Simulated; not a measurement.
# A thicker film of KCaF3 (001), KF faces from two thinner ones

In a field along its normal an insulating film takes a dipole p. Written as a length, p/(ε₀AE), it should grow by 1 − 1/ε for each ångström added.

**Method.** Plane waves with PAW datasets (the program's set soft_2), PBE; perovskite films relaxed at a bulk in-plane lattice constant near the measured one, then held in weak fields of both signs with a dipole correction (A is the cell's area, E the outer field).

| run | distance between the outer atoms (Å) | p/(ε₀AE) (Å) |
| --- | --- | --- |
| 2 units | 9.012 | 5.832 |
| 3 units | 13.526 | 8.140 |
| 5 units | 22.556 | ? |

Q: Estimate the withheld value from the rows shown.

Two rows fix a line: slope = (8.140 − 5.832) / (13.526 − 9.012) = 0.5113, intercept 1.2242. That slope means ε = 1/(1 − 0.5113) = 2.05. At 22.556 it gives 0.5113 × 22.556 + 1.2242 = 12.757 Å, beyond the rows fitted. Rounding of the rows alone allows about ±0.004 Å there; two rows can't show whether the line holds.

The run itself gives 12.761 Å: a miss of +0.004 Å, or 0.0 % of the value. The length is met to within 1 %, though ε is more sensitive than the length: the two thickest films give ε = 2.05.

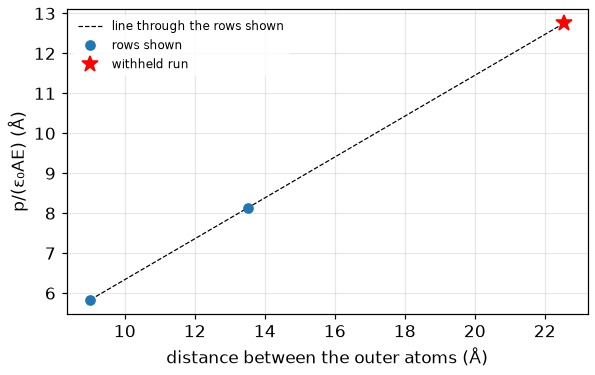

The fit and the withheld run.

Caveats: This is the electronic response alone. A unit is one step of the cut along the normal (a plane, a pair of planes or a cell), and the layers relax along it, away from their bulk spacing where the functional's lattice constant differs from the one held.

Measured cost of this study's runs, whether or not they are used above, all on 4 threads of Arm Neoverse V1, shared host:

| run | level | formula | atoms | k-mesh | cutoff | runs | wall time |
| --- | --- | --- | --- | --- | --- | --- | --- |
| relaxation of atoms | PBE | K3Ca2F7 | 12 | 6×6×1 | 420 eV | 3 | 32 to 55 s each |
| SCF | PBE | K3Ca2F7 | 12 | 6×6×1 | 420 eV | 2 | 12 s each |
| relaxation of atoms | PBE | K4Ca3F10 | 17 | 6×6×1 | 420 eV | 1 | 2.1 min |
| SCF | PBE | K4Ca3F10 | 17 | 6×6×1 | 420 eV | 2 | 22 s each |
| relaxation of atoms and DOS | PBE | K6Ca5F16 | 27 | 6×6×1 | 420 eV | 1 | 4.6 min |
| SCF | PBE | K6Ca5F16 | 27 | 6×6×1 | 420 eV | 2 | 55 to 57 s each |
| relaxation of atoms | PBE | K6Ca5F16 | 27 | 6×6×1 | 420 eV | 2 | 2.5 min each |
| SCF and bands | PBE | KCaF3 | 5 | 6×6×6 | 420 eV | 1 | 1.8 s |
| align-bands (post-processing) | PBE | K6Ca5F16 | 27 | – | – | 2 | 0.07 to 0.08 s each |
| SCF | HSE06 | KCaF3 | 5 | 4×4×4 | 420 eV | 1 | 7.3 s |
